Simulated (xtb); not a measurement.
Geometry relaxation of C7H5N (part 1 of 3)

The run: geometry relaxation of C7H5N, SMILES N#Cc1ccccc1. Method and program: GFN2-xTB (xtb 6.7.1 later snapshot).

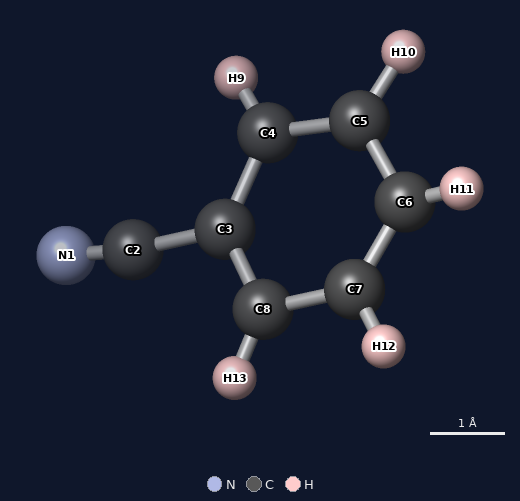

Figure 1. The input geometry (ball-and-stick view, seen at a tilt; atoms are numbered from 1 in the order of the input). Bond lengths as drawn: C–C 1.38 to 1.49 Å, C–H 0.94 to 1.13 Å and C–N 1.08 Å.

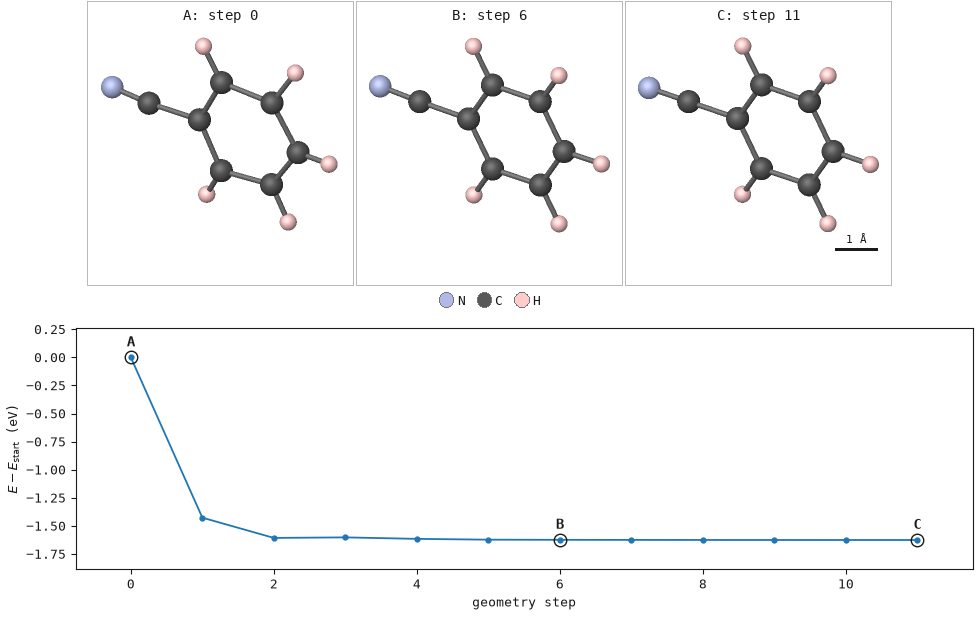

Figure 2. Frames of the relaxation (ball-and-stick view, seen at a tilt) above the curves, on which the letters mark them (steps are counted from 0).

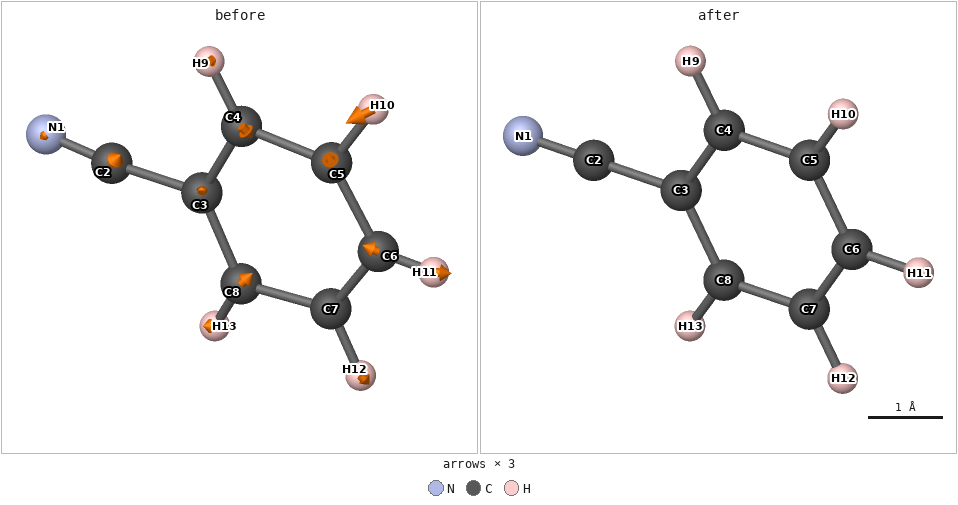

Figure 3. Before (left) and after (right) the relaxation, at one scale (ball-and-stick view, seen at a tilt). The orange arrows give the displacements, magnified 3 times. The atom that moves furthest after the best rigid fit is H10 (0.14 Å). Largest moves by element: H 0.14 Å, C 0.09 Å, N 0.03 Å. Among the contacts that change: C6–H11 0.943 → 1.080 Å, C4–C5 1.480 → 1.382 Å, C2–C3 1.485 → 1.415 Å, N1–C2 1.079 → 1.146 Å. Among the angles that change: N1–C2–C3 173.2° → 179.9°, C4–C3–C8 126.7° → 120.3°, C3–C4–C5 113.9° → 119.5°. The energy falls by 1.625 eV in 11 geometry steps. (Atoms are counted from 1 in the order of the input.)

The input that produced these results follows, with the program's output.

## Input (coord)
```
$coord
      1.863893568502     -2.565454392269      5.999710370336  n
      1.394013167614     -1.905221878848      4.127955541155  c
      0.603427346116     -0.737635695486      1.700677923118  c
     -1.009340517685      1.459681150445      1.783107776674  c
     -1.698542532597      2.454905413979     -0.738145921540  c
     -1.001668229619      1.148802305682     -3.003606291525  c
      0.593619667529     -0.893783765164     -2.797985191905  c
      1.482962576300     -1.979185759366     -0.471751229752  c
     -1.572932437094      2.275702685581      3.429021436701  h
     -3.211910802243      3.953023593798     -0.815756973478  h
     -1.428916409136      1.927539544380     -4.549307775163  h
      1.229663686555     -1.752777672374     -4.418633213645  h
      2.483213511326     -3.613968932518     -0.467026914440  h
$end
```

## File xtb.inp
```
$opt
   engine=lbfgs
$end
```

Launch command:
```bash
xtb coord --gfn 2 --input xtb.inp --opt normal | tee out.txt
```

## Log
```
* xtb version 6.7.1
   ID    Z sym.   atoms
    1    7 n      1
    2    6 c      2-8
    3    1 h      9-13

           -------------------------------------------------
          |                Calculation Setup                |
           -------------------------------------------------

          program call               : xtb coord --gfn 2 --input xtb.inp --opt normal
          coordinate file            : coord
          omp threads                :                     1

           -------------------------------------------------
          |                 G F N 2 - x T B                 |
           -------------------------------------------------

      * Hamiltonian:
        H0-scaling (s, p, d)           1.850000    2.230000    2.230000
        zeta-weighting                 0.500000
      * Dispersion:
        s8                             2.700000
        a1                             0.520000
        a2                             5.000000
        s9                             5.000000
      * Repulsion:
        kExp                           1.500000    1.000000
        rExp                           1.000000
      * Coulomb:
        alpha                          2.000000
        third order                    shell-resolved
        anisotropic                    true
        a3                             3.000000
        a5                             4.000000
        cn-shift                       1.200000
        cn-exp                         4.000000
        max-rad                        5.000000

          ...................................................
          :                      SETUP                      :
          :.................................................:
          :  # basis functions                  37          :
          :  # atomic orbitals                  37          :
          :  # shells                           21          :
          :  # electrons                        38          :
          :  max. iterations                   250          :
          :  Hamiltonian                  GFN2-xTB          :
          :  restarted?                      false          :
          :  GBSA solvation                  false          :
          :  PC potential                    false          :
          :  electronic temp.          300.0000000     K    :
          :  accuracy                    1.0000000          :
          :  -> integral cutoff          0.2500000E+02      :
          :  -> integral neglect         0.1000000E-07      :
          :  -> SCF convergence          0.1000000E-05 Eh   :
          :  -> wf. convergence          0.1000000E-03 e    :
          :  Broyden damping             0.4000000          :
          :  net charge                          0          :
          :  unpaired electrons                  0          :
          ...................................................

 iter      E             dE          RMSdq      gap      omega  full diag
   1    -20.7979228 -0.207979E+02  0.551E+00    3.65       0.0  T
   2    -20.8103008 -0.123781E-01  0.346E+00    4.14       1.0  T
   3    -20.7919083  0.183925E-01  0.206E+00    3.97       1.0  T
   4    -20.8261458 -0.342374E-01  0.328E-01    4.06       1.0  T
   5    -20.8265845 -0.438791E-03  0.180E-01    4.06       1.0  T
   6    -20.8269183 -0.333752E-03  0.405E-02    4.06       1.0  T
   7    -20.8269223 -0.400393E-05  0.226E-02    4.07       1.2  T
   8    -20.8269238 -0.145273E-05  0.621E-03    4.07       4.5  T
   9    -20.8269240 -0.254310E-06  0.159E-03    4.07      17.4  T
  10    -20.8269240 -0.111839E-07  0.939E-04    4.07      29.5  T
  11    -20.8269240 -0.349524E-08  0.361E-04    4.07      76.8  T

   *** convergence criteria satisfied after 11 iterations ***

         #    Occupation            Energy/Eh            Energy/eV
      -------------------------------------------------------------
         1        2.0000           -0.6584535             -17.9174
       ...           ...                  ...                  ...
        13        2.0000           -0.4869047             -13.2494
        14        2.0000           -0.4803428             -13.0708
        15        2.0000           -0.4586617             -12.4808
        16        2.0000           -0.4449391             -12.1074
        17        2.0000           -0.4210997             -11.4587
        18        2.0000           -0.4159296             -11.3180
        19        2.0000           -0.4133320             -11.2473 (HOMO)
        20                         -0.2638946              -7.1809 (LUMO)
        21                         -0.2611421              -7.1060
        22                         -0.1796271              -4.8879
        23                         -0.1688203              -4.5938
        24                         -0.1045378              -2.8446
       ...                                ...                  ...
        37                          1.5003547              40.8267
      -------------------------------------------------------------
                  HL-Gap            0.1494374 Eh            4.0664 eV
             Fermi-level           -0.3386133 Eh           -9.2141 eV

 SCC (total)                   0 d,  0 h,  0 min,  0.007 sec
 SCC setup                      ...        0 min,  0.000 sec (  1.116%)
 Dispersion                     ...        0 min,  0.000 sec (  1.015%)
 classical contributions        ...        0 min,  0.000 sec (  0.145%)
 integral evaluation            ...        0 min,  0.001 sec ( 14.037%)
 iterations                     ...        0 min,  0.004 sec ( 55.244%)
 molecular gradient             ...        0 min,  0.002 sec ( 26.777%)
 printout                       ...        0 min,  0.000 sec (  1.487%)

         :::::::::::::::::::::::::::::::::::::::::::::::::::::
         ::                     SUMMARY                     ::
         :::::::::::::::::::::::::::::::::::::::::::::::::::::
         :: total energy             -20.340094373225 Eh    ::
         :: gradient norm              0.429597738920 Eh/a0 ::
         :: HOMO-LUMO gap              4.066398920391 eV    ::
         ::.................................................::
         :: SCC energy               -20.826912499749 Eh    ::
         :: -> isotropic ES            0.007929270606 Eh    ::
         :: -> anisotropic ES          0.001244856582 Eh    ::
         :: -> anisotropic XC          0.026636517130 Eh    ::
         :: -> dispersion             -0.010068114301 Eh    ::
         :: repulsion energy           0.486818126524 Eh    ::
         :: add. restraining           0.000000000000 Eh    ::
         :: total charge               0.000000000000 e     ::
         :::::::::::::::::::::::::::::::::::::::::::::::::::::

      -----------------------------------------------------------
     |                       L-ANC optimizer                     |
      -----------------------------------------------------------
          low memory version by Sebastian Ehlert

          ...................................................
          :                      SETUP                      :
          :.................................................:
          :   energy convergence        0.5000000E-05 Eh    :
          :   grad. convergence         0.1000000E-02 Eh/a0 :
          :   optimization log               true           :
          :   writing optlog all                1     steps :
          :   Hessian reset                    20     steps :
          :   maximium step len.        1.0000000     a0    :
          :   LBFGS images                     20           :
          ...................................................
 * calculating model hessian...
Using Lindh-Hessian (1995)
 Shifting diagonal of input Hessian by    1.0000000000000000E-002
 Lowest  eigenvalues of input Hessian
    0.000000    0.000000    0.000000    0.000000    0.000000    0.000000
    0.010911    0.020522    0.021772    0.030031    0.032210    0.043358
    0.071849    0.078777    0.084037    0.094690    0.108016    0.118296
 Highest eigenvalues
    1.479061    1.588443    1.756864    1.921343    2.037548    2.827212

........................................................................
.............................. CYCLE    1 ..............................
........................................................................

 iter      E             dE          RMSdq      gap      omega  full diag
   1    -20.7979975 -0.207980E+02  0.525E-01    4.00       0.0  T
   2    -20.7985005 -0.502997E-03  0.334E-01    3.99       1.0  T
   3    -20.7984190  0.814907E-04  0.148E-01    3.99       1.0  T
   4    -20.7985026 -0.835101E-04  0.562E-02    3.97       1.0  T
   5    -20.7985345 -0.319252E-04  0.193E-02    3.98       1.4  T
   6    -20.7985380 -0.351773E-05  0.676E-03    3.98       4.1  T
   7    -20.7985380 -0.220550E-07  0.173E-03    3.98      16.0  T
   8    -20.7985380 -0.262678E-07  0.610E-04    3.98      45.5  T
   9    -20.7985380 -0.127759E-08  0.177E-04    3.98     156.7  T
     SCC iter.                  ...        0 min,  0.003 sec
     gradient                   ...        0 min,  0.002 sec
 * total energy  :   -20.3925218 Eh     change       -0.5242741E-01 Eh
   gradient norm :     0.0975468 Eh/a0  converged?    E=F G=F D=F
   step length   :     0.2845883 a0

........................................................................
.............................. CYCLE    2 ..............................
........................................................................

 iter      E             dE          RMSdq      gap      omega  full diag
   1    -20.8244252 -0.208244E+02  0.393E-01    3.99       0.0  T
   2    -20.8244487 -0.235271E-04  0.248E-01    3.96       1.0  T
   3    -20.8242424  0.206341E-03  0.163E-01    4.00       1.0  T
   4    -20.8244981 -0.255713E-03  0.214E-02    3.98       1.3  T
   5    -20.8245038 -0.566414E-05  0.646E-03    3.98       4.3  T
   6    -20.8245040 -0.206096E-06  0.268E-03    3.98      10.4  T
   7    -20.8245040 -0.779954E-08  0.107E-03    3.98      25.9  T
   8    -20.8245040 -0.670873E-08  0.367E-04    3.98      75.5  T
   9    -20.8245040 -0.414648E-09  0.715E-05    3.98     388.0  T
     SCC iter.                  ...        0 min,  0.003 sec
     gradient                   ...        0 min,  0.002 sec
 * total energy  :   -20.3991424 Eh     change       -0.6620593E-02 Eh
   gradient norm :     0.0237159 Eh/a0  converged?    E=F G=F D=F
   step length   :     0.2555949 a0
```

The xtb run behind this (13 atoms in its input) needed 0.09 s of wall time on one thread of Arm Neoverse V1. The host was shared, so the time is rough.
